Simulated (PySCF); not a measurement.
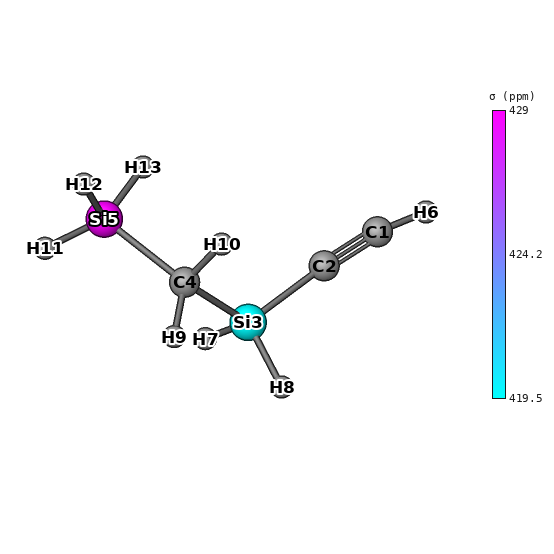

Atoms are coloured by their isotropic NMR shieldings (Si only, the others grey). Geometry: a frame of a GFN2-xTB molecular-dynamics simulation, not a minimum. Method: GIAO PBE0/pcSseg-1 NMR shielding, non-relativistic, gas phase (PySCF 2.14.0).

Give the isotropic NMR shieldings of the Si atoms atom by atom.

```json
{"atom": "Si3", "σ (ppm)": "419.6"}
{"atom": "Si5", "σ (ppm)": "428.9"}
```

Time and hardware: the PBE0/pcSseg-1 NMR shielding run behind this (13 atoms in its input) took 26 s on one thread of Intel Xeon at 2.5 GHz, with a peak memory of 0.76 GiB. The host was shared with other jobs, which can slow a run.
